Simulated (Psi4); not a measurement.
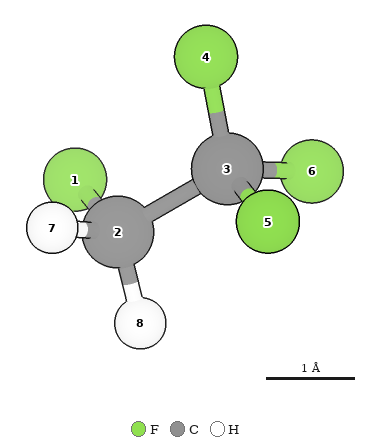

Fig. 1: The input geometry (ball-and-stick view, seen at a tilt; atoms are numbered from 1 in the order of the input). Bond lengths as drawn: C–C 1.51 Å, C–F 1.33 to 1.36 Å and C–H 1.09 Å.

## C2H2F4 (charge +1): single-point calculation

System: C2H2F4, charge +1, multiplicity 2.
Method: MP3/cc-pVDZ, UHF (Psi4 1.11).

The run did not end well. The geometry is that of the parent species in another charge or spin state. The geometry comes from this level: PBE0-D4/def2-TZVP.

What the program printed:
```
=> Loading Basis Set <=

    Name: CC-PVDZ
    Role: ORBITAL
    Keyword: BASIS

         ---------------------------------------------------------
                                   SCF
                              UHF Reference
                        1 Threads,   1525 MiB Core
         ---------------------------------------------------------

  ==> Geometry <==

    Molecular point group: c1
    Full point group: C1

    Geometry (in Angstrom), charge = 1, multiplicity = 2:

       Center              X                  Y                   Z               Mass
    ------------   -----------------  -----------------  -----------------  -----------------
         F           -0.367004330258    -1.827163275377     0.642065002522    18.998403162730
         C           -0.353604330258    -1.058463275377    -0.484834997478    12.000000000000
         C            0.068795669742     0.353636724623    -0.137634997478    12.000000000000
         F            1.291995669742     0.390636724623     0.389265002522    18.998403162730
         F            0.074695669742     1.091136724623    -1.255234997478    18.998403162730
         F           -0.767004330258     0.922936724623     0.729765002522    18.998403162730
         H            0.359595669742    -1.469263275377    -1.203234997478     1.007825032230
         H           -1.354704330258    -1.025763275377    -0.921034997478     1.007825032230

  Running in c1 symmetry.

  Rotational constants: A =      0.17920  B =      0.09358  C =      0.09220 [cm^-1]
  Rotational constants: A =   5372.36916  B =   2805.47529  C =   2764.03758 [MHz]
  Nuclear repulsion =  273.039960987056929

  Charge       = 1
  Multiplicity = 2
  Electrons    = 49
  Nalpha       = 25
  Nbeta        = 24

  ==> Algorithm <==

  SCF Algorithm Type is PK.
  DIIS enabled.
  MOM disabled.
  Fractional occupation disabled.
  Guess Type is SAD.
  Energy threshold   = 1.00e-09
  Density threshold  = 1.00e-08
  Integral threshold = 1.00e-12

  ==> Primary Basis <==

  Basis Set: CC-PVDZ
    Blend: CC-PVDZ
    Number of shells: 42
    Number of basis functions: 94
    Number of Cartesian functions: 100
    Spherical Harmonics?: true
    Max angular momentum: 2

  ==> Integral Setup <==

  Using in-core PK algorithm.
   Calculation information:
      Number of atoms:                   8
      Number of AO shells:              42
      Number of primitives:            142
      Number of atomic orbitals:       100
      Number of basis functions:        94

      Integral cutoff                 1.00e-12
      Number of threads:                 1

  Performing in-core PK
  Using 19940690 doubles for integral storage.
  We computed 383523 shell quartets total.
  Whereas there are 408156 unique shell quartets.

  ==> DiskJK: Disk-Based J/K Matrices <==

    J tasked:                  Yes
    K tasked:                  Yes
    wK tasked:                  No
    Memory [MiB]:             1144
    Schwarz Cutoff:          1E-12

  Minimum eigenvalue in the overlap matrix is 4.6771615673E-03.
  Reciprocal condition number of the overlap matrix is 9.9832847013E-04.
    Using symmetric orthogonalization.

  ==> Pre-Iterations <==

  SCF Guess: Superposition of Atomic Densities via on-the-fly atomic UHF (no occupation information).

   -------------------------
    Irrep   Nso     Nmo
   -------------------------
     A         94      94
   -------------------------
    Total      94      94
   -------------------------

  ==> Iterations <==

                        Total Energy        Delta E     RMS |[F,P]|

   @UHF iter SAD:  -473.97851242480726   -4.73979e+02   0.00000e+00
   @UHF iter   1:  -473.98727453186882   -8.76211e-03   6.88525e-03 ADIIS/DIIS
   @UHF iter   2:  -474.11220218455105   -1.24928e-01   4.51490e-03 ADIIS/DIIS
   @UHF iter   3:  -474.17420295142165   -6.20008e-02   7.99580e-04 ADIIS/DIIS
   @UHF iter   4:  -474.17743302192821   -3.23007e-03   2.96806e-04 ADIIS/DIIS
   @UHF iter   5:  -474.17819567977978   -7.62658e-04   1.22048e-04 ADIIS/DIIS
   @UHF iter   6:  -474.17848622900192   -2.90549e-04   1.15175e-04 ADIIS/DIIS
   @UHF iter   7:  -474.17868982292680   -2.03594e-04   9.32939e-05 DIIS
   @UHF iter   8:  -474.17900152433600   -3.11701e-04   9.51813e-05 DIIS
   @UHF iter   9:  -474.17910684177338   -1.05317e-04   9.58999e-05 DIIS
[... 81 lines of further cycles ...]
   @UHF iter  91:  -474.17806034379566    1.04953e-03   1.78349e-04 ADIIS/DIIS
   @UHF iter  92:  -474.17877860196938   -7.18258e-04   1.72093e-04 ADIIS/DIIS
   @UHF iter  93:  -474.17892248401540   -1.43882e-04   1.62014e-04 ADIIS/DIIS
   @UHF iter  94:  -474.17898849029075   -6.60063e-05   1.67570e-04 ADIIS/DIIS
   @UHF iter  95:  -474.17932702435303   -3.38534e-04   1.59982e-04 ADIIS/DIIS
   @UHF iter  96:  -474.18137140214202   -2.04438e-03   1.75257e-04 ADIIS/DIIS
   @UHF iter  97:  -474.18057658337040    7.94819e-04   1.84836e-04 ADIIS/DIIS
   @UHF iter  98:  -474.18063229890646   -5.57155e-05   1.93683e-04 ADIIS/DIIS
   @UHF iter  99:  -474.18092096196943   -2.88663e-04   2.01198e-04 ADIIS/DIIS
   @UHF iter 100:  -474.18073151928638    1.89443e-04   1.95644e-04 ADIIS/DIIS

PsiException: Could not converge SCF iterations in 100 iterations.

  Failed to converge.
```

Standard output:
```
psi4.driver.p4util.exceptions.SCFConvergenceError: Could not converge SCF iterations in 100 iterations.
```

This output came from the following input.

Input file (job.py):
```python
import psi4

psi4.set_memory(1600000000)
psi4.set_num_threads(1)
psi4.core.set_output_file('psi4.out', False)

with open('c2h2f4.xyz') as f:
    atoms = ''.join(f.readlines()[2:])
mol = psi4.geometry('1 2\n' + atoms + 'symmetry c1')

psi4.set_options({
    'basis': 'cc-pVDZ',
    'reference': 'uhf',
    'puream': True,
    'e_convergence': 1e-09,
    'd_convergence': 1e-08,
    'scf_type': 'pk',
    'num_frozen_docc': 6,
    'maxiter': 100,
    'mp_type': 'conv',
})

e, wfn = psi4.energy("mp3", molecule=mol, return_wfn=True)
print('E =', round(e, 9))
```

File c2h2f4.xyz:
```
8
C2H2F4
F     -0.224600    -1.506500     0.915200
C     -0.211200    -0.737800    -0.211700
C      0.211200     0.674300     0.135500
F      1.434400     0.711300     0.662400
F      0.217100     1.411800    -0.982100
F     -0.624600     1.243600     1.002900
H      0.502000    -1.148600    -0.930100
H     -1.212300    -0.705100    -0.647900
```

Run as:
```bash
python job.py
```

What the run reported:

| quantity | value |
| --- | --- |
| outcome | not converged |
| hardware | 1 thread of Intel Xeon (Granite Rapids), 64 GiB of memory available, shared host |
| wall time | 9 s |
| peak memory | 0.35 GiB |

What went wrong:

The run did not converge: “psi4.driver.p4util.exceptions.SCFConvergenceError: Could not converge SCF iterations in 100 iterations.” Its last values are not results.
